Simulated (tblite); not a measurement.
Geometry relaxation, with input and output: C4H9BF2O (part 1 of 2)

System: C4H9BF2O.
Method: GFN2-xTB geometry optimisation, gas phase (tblite 0.8.0).

It belongs to a series of runs on one base structure; here: H on C replaced by F.

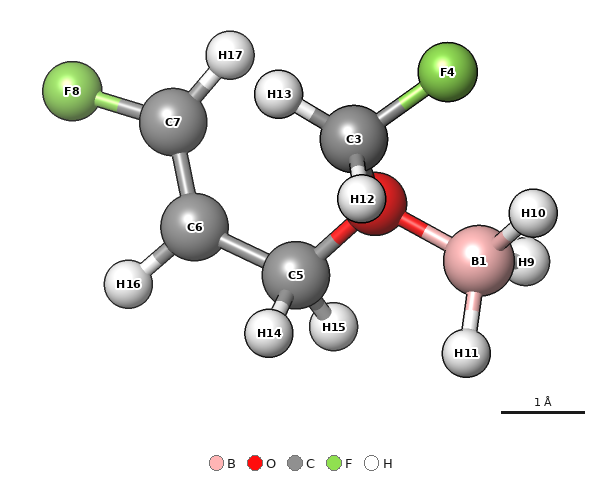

Fig. 1: The input geometry (ball-and-stick view, seen at a tilt; atoms are numbered from 1 in the order of the input).

**Key numbers**

```csv
quantity,value
outcome,converged
total energy,−758.6063 eV
hardware,"1 CPU thread, shared host"
wall time,0.81 s
peak memory,0.18 GiB
```

**Input**
```
{"job": {"kind": "relax", "xc": "GFN2-xTB", "basis": "xTB"}, "charge": 0, "multiplicity": 1}
B     -1.855700    -0.454200     0.604600
O     -0.528700     0.061700     0.310400
C     -0.658100     1.217300    -0.399200
F     -1.499000     2.051100     0.366000
C      0.273700    -0.918200    -0.184500
C      1.703300    -0.625300    -0.259000
C      2.328300     0.447400     0.183000
F      3.700200     0.551500     0.038300
H     -1.813100    -0.882000     1.718800
H     -2.670800     0.420500     0.531300
H     -2.163100    -1.343400    -0.112400
H     -1.349600     0.920700    -1.271200
H      0.209000     1.718300    -0.762300
H     -0.024100    -1.232800    -1.226700
H      0.136300    -1.806300     0.473800
H      2.344800    -1.386900    -0.719000
H      1.859500     1.272800     0.698100
```

The first line tells a small driver script what to run in tblite; the rest is the geometry in Å.

Command:
```bash
OMP_NUM_THREADS=1 python <driver script> task.json out
```

**What the program printed**
```
step      E/eV     max force
  0    -757.25359    3.890
  1    -757.78503    1.972
  2    -757.97324    0.983
  3    -758.08059    0.723
  4    -758.15251    0.529
  5    -758.18280    0.636
  6    -758.21076    0.507
  7    -758.24468    0.407
  8    -758.26946    0.342
  9    -758.28209    0.374
 10    -758.29626    0.288
 11    -758.30550    0.209
 12    -758.31140    0.179
 13    -758.31572    0.235
 14    -758.32083    0.288
 15    -758.32685    0.245
 16    -758.33246    0.162
 17    -758.33684    0.144
 18    -758.34095    0.156
 19    -758.34581    0.201
 20    -758.35096    0.163
 21    -758.35532    0.161
 22    -758.35896    0.130
 23    -758.36265    0.141
 24    -758.36637    0.146
 25    -758.36980    0.168
 26    -758.37328    0.160
 27    -758.37791    0.186
 28    -758.38496    0.216
 29    -758.39453    0.243
 30    -758.40423    0.223
 31    -758.41264    0.220
 32    -758.41962    0.186
 33    -758.42310    0.310
 34    -758.43076    0.230
 35    -758.43755    0.174
 36    -758.44842    0.186
 37    -758.45260    0.160
 38    -758.45785    0.201
 39    -758.46116    0.138
 40    -758.46251    0.290
 41    -758.46639    0.173
 42    -758.46839    0.124
 43    -758.47275    0.153
 44    -758.47419    0.149
 45    -758.47742    0.156
 46    -758.47983    0.150
 47    -758.48199    0.315
 48    -758.48571    0.186
 49    -758.48891    0.138
 50    -758.49224    0.143
 51    -758.49406    0.127
 52    -758.49725    0.231
 53    -758.49791    0.243
 54    -758.50092    0.102
 55    -758.50262    0.097
 56    -758.50640    0.101
 57    -758.50847    0.106
 58    -758.51007    0.101
 59    -758.51245    0.104
 60    -758.51477    0.117
 61    -758.51678    0.103
 62    -758.51817    0.091
 63    -758.51949    0.102
 64    -758.52081    0.085
 65    -758.52352    0.090
 66    -758.52495    0.090
 67    -758.52676    0.089
 68    -758.52783    0.094
 69    -758.52928    0.090
 70    -758.53120    0.124
 71    -758.53396    0.143
 72    -758.53728    0.191
 73    -758.54055    0.218
 74    -758.54441    0.212
 75    -758.54934    0.184
 76    -758.55692    0.258
 77    -758.55929    0.161
 78    -758.56385    0.167
 79    -758.56789    0.108
 80    -758.57175    0.184
 81    -758.57421    0.116
 82    -758.57580    0.112
 83    -758.57781    0.082
 84    -758.57931    0.101
 85    -758.58144    0.124
 86    -758.58336    0.110
 87    -758.58538    0.081
 88    -758.58673    0.105
 89    -758.58776    0.077
 90    -758.58854    0.066
 91    -758.58942    0.052
 92    -758.58991    0.053
 93    -758.59028    0.046
 94    -758.59057    0.037
 95    -758.59083    0.042
 96    -758.59111    0.058
 97    -758.59146    0.063
 98    -758.59198    0.061
 99    -758.59266    0.064
100    -758.59341    0.083
101    -758.59414    0.103
102    -758.59491    0.088
103    -758.59570    0.081
104    -758.59632    0.067
105    -758.59682    0.046
106    -758.59717    0.044
107    -758.59756    0.055
108    -758.59812    0.057
109    -758.59879    0.055
110    -758.59930    0.060
111    -758.59972    0.048
112    -758.60015    0.039
113    -758.60054    0.044
114    -758.60087    0.039
115    -758.60112    0.041
116    -758.60133    0.043
117    -758.60152    0.037
118    -758.60172    0.038
119    -758.60187    0.030
120    -758.60198    0.026
121    -758.60208    0.029
122    -758.60217    0.031
123    -758.60228    0.035
124    -758.60239    0.031
125    -758.60249    0.028
126    -758.60259    0.030
127    -758.60273    0.030
128    -758.60293    0.045
129    -758.60321    0.048
130    -758.60353    0.047
131    -758.60389    0.054
132    -758.60431    0.056
133    -758.60476    0.046
134    -758.60518    0.058
135    -758.60547    0.047
136    -758.60571    0.035
137    -758.60593    0.032
138    -758.60613    0.025
139    -758.60624    0.021
140    -758.60628    0.013
141    -758.60630    0.013
142    -758.60632    0.005
```

**Trajectory as extended XYZ (Å, eV, eV/Å), 13 of the 143 frames kept, from step=0 to step=142**
```
17
Properties=species:S:1:pos:R:3:forces:R:3 step=0 energy=-757.25359
B    -1.8557   -0.4542    0.6046   -3.1000  -1.2060   1.3820
O    -0.5287    0.0617    0.3104    1.5360   1.2890   1.3560
C    -0.6581    1.2173   -0.3992   -3.6480   0.3180  -1.3140
F    -1.4990    2.0511    0.3660    2.2020   0.2160  -0.9640
C     0.2737   -0.9182   -0.1845    0.5880  -1.8680  -1.2300
C     1.7033   -0.6253   -0.2590    1.7510  -0.0870  -0.2100
C     2.3283    0.4474    0.1830    1.0550   0.1010   0.0600
F     3.7002    0.5515    0.0383   -1.4910   0.0810   0.2220
H    -1.8131   -0.8820    1.7188    0.0630  -0.0230   0.1850
H    -2.6708    0.4205    0.5313   -0.1370  -0.6520   0.1420
H    -2.1631   -1.3434   -0.1124    0.0240  -0.2530  -0.5680
H    -1.3496    0.9207   -1.2712    0.7390   0.7630   0.2580
H     0.2090    1.7183   -0.7623    0.7420   0.5200   0.2490
H    -0.0241   -1.2328   -1.2267   -0.2060   0.1050   0.5750
H     0.1363   -1.8063    0.4738   -0.1030   0.4030  -0.2890
H     2.3448   -1.3869   -0.7190   -0.4370   0.1710   0.1130
H     1.8595    1.2728    0.6981    0.4240   0.1220   0.0320
17
Properties=species:S:1:pos:R:3:forces:R:3 step=12 energy=-758.31140
B    -2.0742   -0.5890    0.7230   -0.0210  -0.0440  -0.0180
O    -0.5105    0.1258    0.3371   -0.1010  -0.0590  -0.0410
C    -0.6864    1.2487   -0.4910    0.0260  -0.0750  -0.0050
F    -1.2647    2.2180    0.2463    0.1160  -0.0120  -0.0180
C     0.3126   -0.9049   -0.2118   -0.0710   0.0720   0.0250
C     1.7818   -0.6169   -0.2841   -0.0670  -0.0220  -0.0230
C     2.3926    0.4459    0.2011   -0.0540   0.0790   0.0690
F     3.7139    0.6244    0.0891   -0.0040  -0.0940  -0.0150
H    -1.9065   -1.0104    1.8071    0.1280  -0.0540   0.0600
H    -2.8557    0.2850    0.6597    0.0290   0.1300  -0.0010
H    -2.2113   -1.4125   -0.1178   -0.0180  -0.0260  -0.0630
H    -1.3504    1.0377   -1.3432   -0.0490  -0.0570   0.0140
H     0.2820    1.6427   -0.8355    0.0130  -0.0630  -0.0370
H    -0.0658   -1.1859   -1.2075    0.0850   0.0280   0.0310
H     0.1483   -1.7642    0.4495    0.0140   0.0700  -0.0190
H     2.3653   -1.3934   -0.7556   -0.0090  -0.0070  -0.0750
H     1.9222    1.2610    0.7236   -0.0150   0.1340   0.1170
17
Properties=species:S:1:pos:R:3:forces:R:3 step=24 energy=-758.36637
B    -2.0735   -0.6113    0.7276   -0.0630   0.0610   0.0490
O    -0.5662    0.1090    0.3169   -0.0700  -0.0230  -0.0360
C    -0.6883    1.2092   -0.5421   -0.0110   0.0230  -0.0570
F    -1.0784    2.2775    0.1821   -0.0230  -0.0290   0.0480
C     0.2872   -0.8966   -0.2080    0.1250  -0.0060  -0.0010
C     1.7434   -0.5498   -0.2617    0.0970   0.0450  -0.0010
C     2.3756    0.4817    0.2754   -0.0430  -0.0510  -0.0290
F     3.7057    0.6021    0.1268   -0.1280  -0.0010   0.0110
H    -1.8302   -1.0893    1.7825   -0.0050  -0.0160  -0.0740
H    -2.8319    0.2921    0.7574    0.0380   0.0150   0.0380
H    -2.2960   -1.3962   -0.1408    0.0640   0.0730   0.0090
H    -1.4372    1.0439   -1.3338   -0.0280  -0.0140   0.0850
H     0.2947    1.4599   -0.9650    0.0150   0.0070  -0.1210
H    -0.0551   -1.1892   -1.2133    0.0300   0.0080   0.0360
H     0.1415   -1.7625    0.4468    0.0240   0.0430   0.0190
H     2.3316   -1.2765   -0.8063    0.0340  -0.0030   0.0270
H     1.9702    1.3080    0.8456   -0.0560  -0.1350  -0.0020
17
Properties=species:S:1:pos:R:3:forces:R:3 step=36 energy=-758.44842
B    -2.0228   -0.5499    0.7323   -0.1380  -0.1230  -0.0170
O    -0.5501    0.0957    0.2497    0.0790   0.0800  -0.1390
C    -0.7278    1.1533   -0.6499    0.0050   0.0680  -0.0530
F    -0.7563    2.3022    0.0719    0.0220  -0.0690  -0.0830
C     0.3289   -0.9290   -0.2132   -0.1030   0.0160   0.0570
C     1.7694   -0.5310   -0.2605   -0.0770  -0.0250  -0.0720
C     2.3187    0.4701    0.4024    0.0070  -0.0150  -0.0330
F     3.6258    0.7218    0.2587    0.0000   0.0710   0.1020
H    -1.7380   -1.2251    1.6628    0.0130  -0.0060  -0.0540
H    -2.7018    0.3785    1.0067    0.0990   0.0120  -0.0290
H    -2.3946   -1.1584   -0.2295    0.0000   0.0330   0.1040
H    -1.6866    1.0673   -1.1866    0.0680   0.0550   0.0930
H     0.1171    1.2422   -1.3544   -0.0540  -0.0560   0.1180
H     0.0004   -1.2908   -1.2004    0.0300   0.0200   0.1090
H     0.1871   -1.7396    0.5075    0.0170  -0.0750  -0.0270
H     2.3911   -1.1534   -0.8882    0.0250   0.0250  -0.0070
H     1.8324    1.1580    1.0806    0.0070  -0.0110  -0.0680
17
Properties=species:S:1:pos:R:3:forces:R:3 step=47 energy=-758.48199
B    -2.0226   -0.5462    0.7465    0.0090   0.0350   0.0200
O    -0.5608    0.0707    0.1779   -0.0350   0.1130   0.0950
C    -0.7368    1.1059   -0.7344    0.0330   0.1930  -0.0790
F    -0.3728    2.2910   -0.1497    0.0030  -0.3100  -0.0580
C     0.3569   -0.9473   -0.2159    0.0460   0.0220  -0.0250
C     1.7816   -0.4826   -0.2792    0.0630   0.0780   0.0340
C     2.2612    0.4766    0.4957   -0.0840  -0.0400  -0.0360
F     3.5449    0.8461    0.4506   -0.0770  -0.0200  -0.0440
H    -1.6843   -1.3766    1.5177   -0.0520   0.0560   0.0640
H    -2.5356    0.4101    1.2223   -0.0010  -0.1290  -0.0250
H    -2.5612   -0.9842   -0.2191   -0.0240   0.0200  -0.0180
H    -1.7949    1.2036   -1.0196    0.1160   0.0060   0.0760
H    -0.0884    0.9860   -1.6157   -0.0560   0.0280   0.0280
H     0.0375   -1.3685   -1.1759    0.0570  -0.0740  -0.0430
H     0.2499   -1.7220    0.5506   -0.0020  -0.0110  -0.0520
H     2.4317   -0.9977   -0.9731   -0.0400   0.0060   0.0530
H     1.6867    1.0472    1.2118    0.0460   0.0280   0.0110
17
Properties=species:S:1:pos:R:3:forces:R:3 step=59 energy=-758.51245
B    -2.0397   -0.5504    0.7563    0.0020  -0.0230  -0.0390
O    -0.5803    0.0276    0.1261    0.0290   0.0100   0.0020
C    -0.7138    1.0718   -0.7777    0.0150  -0.0280   0.0830
F    -0.0313    2.1610   -0.3100   -0.0080  -0.0040  -0.0330
C     0.3753   -0.9729   -0.2345   -0.0410   0.0610   0.0230
C     1.7746   -0.4331   -0.2645   -0.0220  -0.0800  -0.0050
C     2.1988    0.5221    0.5449    0.0340  -0.0900  -0.0040
F     3.4670    0.9415    0.5176   -0.0420   0.0260  -0.0330
H    -1.7026   -1.4291    1.4713   -0.0090  -0.0050  -0.0160
H    -2.4792    0.3863    1.3264    0.0020   0.0210  -0.0570
H    -2.6610   -0.8964   -0.1960   -0.0050  -0.0230   0.0140
H    -1.7654    1.3626   -0.8482   -0.0350   0.0190   0.0070
H    -0.2816    0.8419   -1.7626   -0.0650  -0.0290   0.0070
H     0.1046   -1.4255   -1.2004    0.0340   0.0820   0.0550
H     0.2786   -1.7468    0.5355    0.0030   0.0500  -0.0410
H     2.4453   -0.8922   -0.9753    0.0600   0.0220   0.0440
H     1.6036    1.0438    1.2812    0.0470  -0.0110  -0.0080
```

Hardware: one thread of Arm Neoverse V1. The machine was shared with other jobs.
